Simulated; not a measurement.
Single-point calculation, with input and output: GeSi₁₅

System: GeSi₁₅ (F-43m, 16 atoms in the cell).
Method: DFT PBEsol, scalar-relativistic, plane waves, PAW, no spin polarisation.

The structure was built on a prototype by a generator; it need not be a known phase.

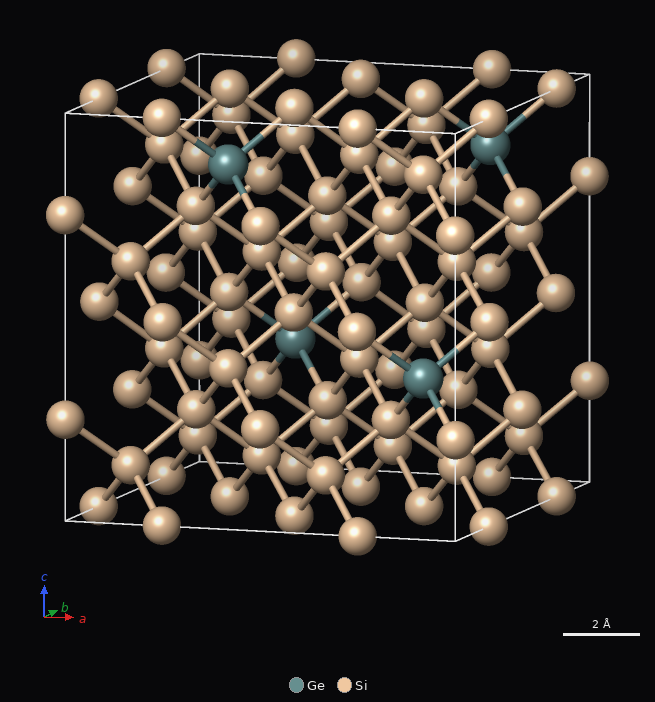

Figure 1. The structure as given in the input (ball-and-stick view of the cell 4 times as large as that of the calculation, set on its symmetry axes, seen slightly off an axis).

Input
```yaml
crystal:
  lattice:
    - [0.0, 5.4463349585, 5.4463349585]
    - [5.4463349585, 0.0, 5.4463349585]
    - [5.4463349585, 5.4463349585, 0.0]
  atoms:
    - { symbol: Ge, position: [0.375, 0.375, 0.375] }
    - { symbol: Si, position: [0.3750211148, 0.3750211148, 0.8749788852] }
    - { symbol: Si, position: [0.3750211148, 0.8749788852, 0.3750211148] }
    - { symbol: Si, position: [0.3750211148, 0.8749788852, 0.8749788852] }
    - { symbol: Si, position: [0.8749788852, 0.3750211148, 0.3750211148] }
    - { symbol: Si, position: [0.8749788852, 0.3750211148, 0.8749788852] }
    - { symbol: Si, position: [0.8749788852, 0.8749788852, 0.3750211148] }
    - { symbol: Si, position: [0.875, 0.875, 0.875] }
    - { symbol: Si, position: [0.2486452903, 0.2486452903, 0.2486452903] }
    - { symbol: Si, position: [0.2486452903, 0.2486452903, 0.7540641291] }
    - { symbol: Si, position: [0.2486452903, 0.7540641291, 0.2486452903] }
    - { symbol: Si, position: [0.2498609404, 0.7500463532, 0.7500463532] }
    - { symbol: Si, position: [0.7540641291, 0.2486452903, 0.2486452903] }
    - { symbol: Si, position: [0.7500463532, 0.2498609404, 0.7500463532] }
    - { symbol: Si, position: [0.7500463532, 0.7500463532, 0.2498609404] }
    - { symbol: Si, position: [0.7500463532, 0.7500463532, 0.7500463532] }
basis:
  ecutwfc: 420
kpoints:
  mp_grid: { grid: [6, 6, 6] }
  band_path: { path: [VBM, CBM], npoints: 2 }
hamiltonian:
  xc: pbesol
scf:
  occupations: { method: gaussian, width: 0.02 }
output:
  forces: true
  stress: true
  eigenvalues: true
```

Machine: 4 threads of Arm Neoverse N1, 98 GiB of memory available, shared host.

Command:
```bash
dft run input.yaml --threads 4 --pin off --max-ram 10240MiB --backend cpu --events-out ev --progress --plain --runs-dir out
```

Output
```
Engine: dft, aarch64-unknown-linux-gnu
Pseudopotentials: kind: paw
Pseudopotential: Ge, paw, valence charge 14, recommended cutoff 420 eV (normal), Ge.paw
Pseudopotential: Si, paw, valence charge 4, recommended cutoff 420 eV (normal), Si.paw
Functional definition: PBEsol
  exchange = pbesol_x
  correlation = pbesol_c
Crystal: 16 atoms, lattice volume = 323.105 Å³
Basis set: ecut = 420 eV, 6303 PW (Γ), exchange–correlation on 108×108×108 points (8 copies of the dense FFT grid, shifted against one another)
Bands: 53, of which v1, the nominal top of the filled ones, is band 37 counted from 1 (36 counted from 0)
Symmetry: 24 space group operations
Space group: F-43m (ITA 216), of the structure as read, at distance tolerance 6.9e-5 Å
k-points: 16 of 216 (time reversal used)
Non-local potential: Ge, projectors of the file, l = 0: 2, l = 1: 2, l = 2: 3, l = 3: 1
Non-local potential: Si, projectors of the file, l = 0: 2, l = 1: 2, l = 2: 2
PAW form: soft (Blöchl's): semilocal exchange-correlation on the pseudo side does not see the compensation charge
PAW frozen core: Ge, regenerated for the run's functional, and the local potential with it (the file was generated under x = pbe(κ = 0.804, μ = 0.2195149727645171), c = pbe(β = 0.06672455060314922))
PAW frozen core: Si, regenerated for the run's functional, and the local potential with it (the file was generated under x = pbe(κ = 0.804, μ = 0.2195149727645171), c = pbe(β = 0.06672455060314922))
PAW one-centre angular grid: Ge, 590 points (default); XC on 64 Gauss nodes
PAW one-centre angular grid: Si, 110 points (default); XC on 64 Gauss nodes
Initial density: superposition of atomic densities (neutral atoms: chi_scale 0, normalization atom), corrected by the library's trained network
Initial wavefunctions: pseudopotential atomic-orbital guess
Functional: x = pbesol(κ = 0.804, μ = 0.12345679012345678), c = pbesol(β = 0.046)
SCF iter   1: F=—  HF=-13575.847896 eV  |F-HF|=—  |Δ(HF+E_count)|=         —  Δρ=2.90e-3  dr2=3.30e-2  ethr=1.77e-3  ⟨swp⟩=7.6  Hψ=4133  notcnv=0  defer=22
preconditioner: auto → Resta (q_TF=auto, 2.134 Å⁻¹)  ε∞=5.4  [insulator: Δε(μ)=0.386 eV  Ē_g=7.862 eV  σ=0.020 eV  W_gap=1.00  n_scr=58 (ndim 8)  ℏωp=16.5 eV  f_vac=0.000  D(μ)=0.00/eV (n_scr^D=0)  ε∞_Penn≈5.4]
SCF iter   2: F=—  HF=-13575.843361 eV  |F-HF|=—  |Δ(HF+E_count)|=   4.53e-3  Δρ=1.62e-3  dr2=1.07e-2  ethr=4.46e-5  ⟨swp⟩=1.9  Hψ=1061  notcnv=0  defer=105
SCF iter   3: F=—  HF=-13575.841843 eV  |F-HF|=—  |Δ(HF+E_count)|=   1.52e-3  Δρ=3.50e-4  dr2=3.32e-4  ethr=1.44e-5  ⟨swp⟩=2.4  Hψ=1251  notcnv=0  defer=107
SCF iter   4: F=—  HF=-13575.841701 eV  |F-HF|=—  |Δ(HF+E_count)|=   1.42e-4  Δρ=1.36e-4  dr2=7.88e-5  ethr=4.48e-7  ⟨swp⟩=2.0  Hψ=1299  notcnv=0  defer=107
SCF iter   5: F=—  HF=-13575.841685 eV  |F-HF|=—  |Δ(HF+E_count)|=   1.63e-5  Δρ=4.66e-5  dr2=5.14e-6  ethr=1.07e-7  ⟨swp⟩=2.7  Hψ=1249  notcnv=0  defer=107
SCF iter   6: F=—  HF=-13575.841687 eV  |F-HF|=—  |Δ(HF+E_count)|=   1.88e-6  Δρ=1.00e-5  dr2=1.80e-7  ethr=6.94e-9  ⟨swp⟩=2.0  Hψ=1290  notcnv=0  defer=107
SCF iter   7: F=-13575.841687 eV  HF=-13575.841687 eV  |F-HF|=4.96e-9  |Δ(HF+E_count)|=   1.10e-7  Δρ=1.84e-6  dr2=9.58e-9  ethr=1.35e-10  ⟨swp⟩=12.7  Hψ=4336  notcnv=0
SCF 1 converged in 7 iterations: F = -13575.841687 eV  dr2 = 9.58e-9
  greatest PAW one-centre occupation: 0.998 electrons in one spin orbital (limit 2), on the Ge atom at site 0 (counted from 0), in its partial waves of l = 2
NSCF: frozen V_eff on 16 k-points
NSCF: frozen V_eff on 16 k-points
NSCF: frozen V_eff on 16 k-points
NSCF: frozen V_eff on 13 k-points
NSCF: frozen V_eff on 7 k-points
NSCF: frozen V_eff on 10 k-points
NSCF: frozen V_eff on 11 k-points
NSCF: frozen V_eff on 4 k-points
NSCF: frozen V_eff on 6 k-points
NSCF: frozen V_eff on 4 k-points
NSCF: frozen V_eff on 6 k-points
NSCF: frozen V_eff on 4 k-points
NSCF: frozen V_eff on 6 k-points
NSCF: frozen V_eff on 4 k-points
NSCF: frozen V_eff on 3 k-points
SCF converged after 7 iterations
Free energy (F): -13575.841687 eV
Harris-Foulkes:  -13575.841687 eV  (|F-HF|=4.96e-9)
Internal energy: -13575.841687 eV  (E = F + TS)
E sigma→0 (E₀):  -13575.841687 eV
Fermi energy:    6.539516 eV
--- Per-component energies (eV) ---
  E_band       = -100.066671
  E_kinetic    = 715.548472
  E_local      = -3573.600040  (includes V_loc(G=0)·N_el)
  E_nonlocal   = 811.372455
  E_hartree    = 1532.507960
  E_xc         = -895.013165
  E_vxc        = -767.033096  (∫ρ·V_xc dr)
  E_paw        = -9463.757795  (= ΣΔE_a)
  E_vpaw       = -351.373785  (= ΣTr[D̂ρ^β])
  E_aug_tail   = 0.000375  (compensation charges beyond the density's cutoff)
  E_ewald      = -2704.291295
  E_core_change = 1.391346  (= ΣΔE_core)
  E_smearing   = -0.000000  (= −TS)
  E_closure    = -0.000000  (closes the sum)
  Σ components = -13575.841687   (vs F -13575.841687, Δ=0.00e0)
--- Forces (eV/Å), atoms counted from 1 ---
  atom   1  Ge    -0.00000000     0.00000000    -0.00000000
  atom   2  Si    -0.00000000     0.00000000    -0.00228551
  atom   3  Si    -0.00000000    -0.00228551    -0.00000000
  atom   4  Si     0.00228551     0.00000000    -0.00000000
  atom   5  Si    -0.00228551     0.00000000    -0.00000000
  atom   6  Si    -0.00000000     0.00228551     0.00000000
  atom   7  Si    -0.00000000     0.00000000     0.00228551
  atom   8  Si    -0.00000000     0.00000000     0.00000000
  atom   9  Si    -0.00031134    -0.00031134    -0.00031134
  atom  10  Si     0.00031134     0.00031134    -0.00031134
  atom  11  Si     0.00031134    -0.00031134     0.00031134
  atom  12  Si     0.00206979    -0.00206979    -0.00206979
  atom  13  Si    -0.00031134     0.00031134     0.00031134
  atom  14  Si    -0.00206979     0.00206979    -0.00206979
  atom  15  Si    -0.00206979    -0.00206979     0.00206979
  atom  16  Si     0.00206979     0.00206979     0.00206979
  max |Σ_I F_I| component: 8.33e-17 eV/Å
--- Stress (GPa, compression-positive) ---
        0.002413       0.000000      -0.000000
        0.000000       0.002413       0.000000
       -0.000000       0.000000       0.002413
  P = ⅓ Tr σ = 0.0024 GPa (0.024 kbar)
--- Band table (eV; the first three rows and the last of 16) ---
  k-point 0: bands = ["-17.7819", "-17.7819", "-17.7819", "-17.7555", "-17.7555", "-5.7133", "-3.5694", "-3.3195", "-3.3195", "-3.3195", "-1.8038", "-1.5198", "-1.5198", "-1.5086", "-1.5086", "-1.5086", "-0.7885", "-0.6712", "-0.6712", "-0.6712", "3.4354", "3.4354", "3.4354", "3.4575", "3.4575", "3.4575", "5.0628", "5.0628", "5.0896", "5.0896", "5.0896", "5.1762", "5.1762", "5.1762", "6.3349", "6.3349", "6.3349", "6.7430", "6.9532", "6.9532", "6.9532", "6.9885", "6.9885", "7.5588", "7.7744", "7.7744", "7.7744", "8.8491", "8.8491", "8.8491", "9.4235", "9.5587", "9.5587"]
  k-point 1: bands = ["-17.7819", "-17.7819", "-17.7819", "-17.7555", "-17.7555", "-5.6230", "-3.7522", "-3.4343", "-3.2827", "-3.2827", "-2.2580", "-2.1103", "-2.1103", "-0.9983", "-0.8479", "-0.8479", "-0.6473", "-0.5663", "-0.5663", "-0.1912", "3.1148", "3.1148", "3.1205", "3.5111", "3.5289", "3.5289", "4.4964", "4.4964", "4.5421", "4.9115", "4.9414", "4.9414", "5.1750", "5.1750", "5.4446", "6.1899", "6.1899", "6.9088", "7.0324", "7.0324", "7.4965", "7.6050", "7.6050", "7.7850", "8.1638", "8.2980", "8.2980", "8.8479", "9.0649", "9.0649", "9.5130", "9.5130", "9.5782"]
  k-point 2: bands = ["-17.7819", "-17.7819", "-17.7819", "-17.7555", "-17.7555", "-5.3556", "-4.3410", "-3.3542", "-3.1622", "-3.1622", "-2.7113", "-2.5883", "-2.5883", "-0.5150", "-0.3113", "-0.3113", "-0.3022", "-0.2529", "-0.2529", "0.9344", "2.6510", "2.6510", "2.6516", "3.5006", "3.5006", "3.5139", "3.7328", "3.7535", "3.7535", "3.9029", "4.5102", "4.5428", "4.5428", "5.3167", "5.3167", "5.8794", "5.8794", "7.2153", "7.3212", "7.3212", "7.9325", "8.1909", "8.3171", "8.3171", "8.5357", "8.9444", "8.9760", "8.9760", "9.4996", "9.4996", "9.8180", "9.8180", "10.3384"]
  k-point 15: bands = ["-17.7819", "-17.7819", "-17.7819", "-17.7555", "-17.7555", "-4.6089", "-4.4688", "-4.2146", "-4.1412", "-3.0277", "-2.9269", "-2.2299", "-2.1406", "-0.7156", "-0.6175", "0.0135", "0.0842", "1.5335", "1.6149", "2.0617", "2.0691", "2.1243", "2.1322", "2.3065", "2.4007", "3.1688", "3.1745", "3.2216", "3.2301", "3.9477", "3.9803", "4.2159", "4.2355", "4.6673", "4.6928", "5.0283", "5.0613", "7.9912", "8.0695", "8.7443", "8.7786", "9.4176", "9.4642", "9.5157", "9.5869", "9.5944", "9.6485", "9.7805", "9.7884", "10.6997", "10.7506", "10.8671", "10.8696"]
```

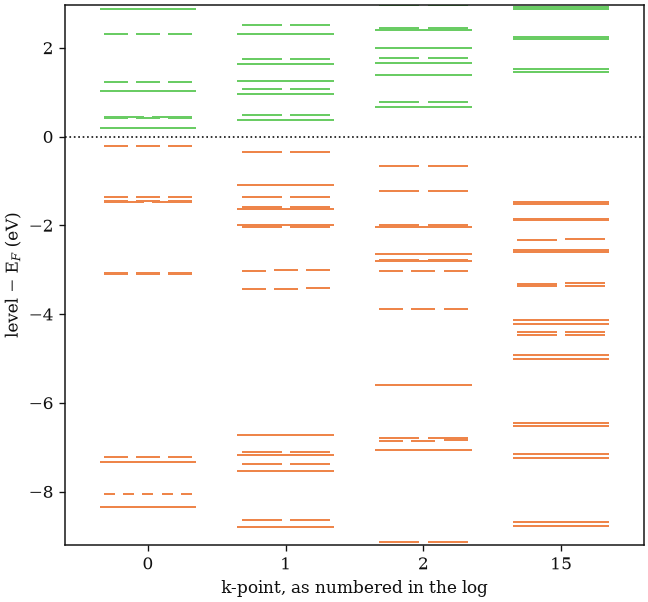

Figure 2. Kohn–Sham levels near the Fermi level (dotted) at the few k-points that the log prints; levels within 0.02 eV of each other stand side by side. Among these points the highest filled and lowest empty levels are 0.41 eV apart, which is the gap on the mesh.

Key numbers

```json
{"quantity": "outcome", "value": "converged"}
{"quantity": "space group (tolerance 0.01 Å)", "value": "F-43m (216)"}
{"quantity": "electrons treated", "value": "74"}
{"quantity": "free energy", "value": "−13575.8417 eV"}
{"quantity": "Fermi energy", "value": "6.540 eV"}
{"quantity": "gap on the k-point mesh", "value": "0.41 eV"}
{"quantity": "gap on the band path", "value": "0.41 eV"}
{"quantity": "pressure", "value": "0.00 GPa"}
{"quantity": "largest force (length of the vector)", "value": "0.004 eV/Å"}
{"quantity": "wall time", "value": "63 s (CPU time 4.1 min)"}
{"quantity": "peak memory", "value": "0.82 GiB"}
```
